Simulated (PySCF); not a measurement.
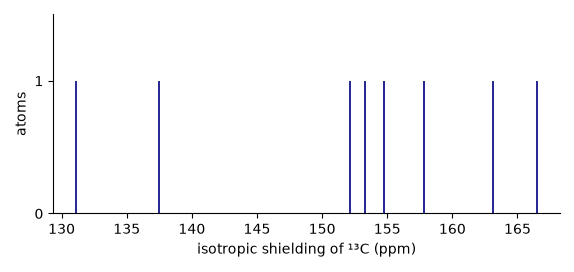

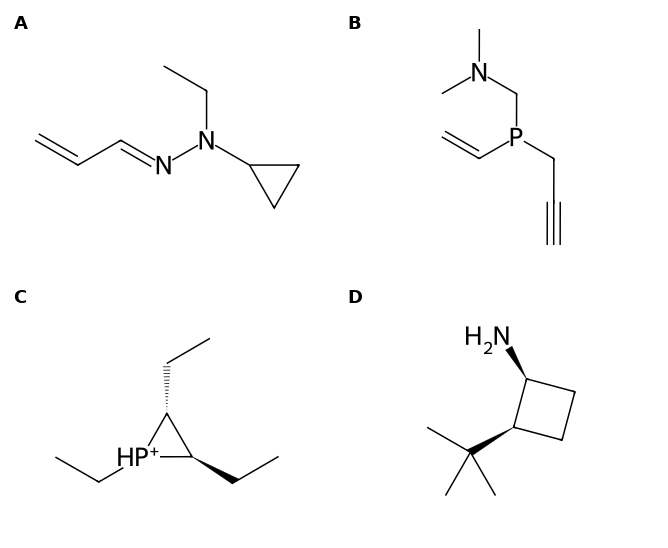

The sticks are computed shieldings of one of the molecules, for one fixed geometry (GFN2-xTB) with near-equal lines merged to their mean. Low shielding means a high chemical shift. Method: GIAO PBE0/pcSseg-1 NMR shielding, non-relativistic, gas phase (PySCF 2.14.0).

**Which molecule gives this pattern?**

D, `CC(C)(C)[C@@H]1CC[C@@H]1N`. Its 8 C atoms give lines at 131.1, 137.4, 152.1, 153.3, 154.7, 157.8, 163.1, 166.5 ppm.

The geometry is semi-empirical. Around P such bond lengths and angles can be off by a tenth of an ångström or more and by several degrees, and values that hang on the shape move with them.

Time and hardware: 4 timed runs behind this (PBE0/pcSseg-1 NMR shielding; inputs of 24 to 27 atoms) took 60 to 74 s of wall time each, on one thread of Arm Neoverse V1 or Arm Neoverse V2. The hosts were shared, so the times are rough.
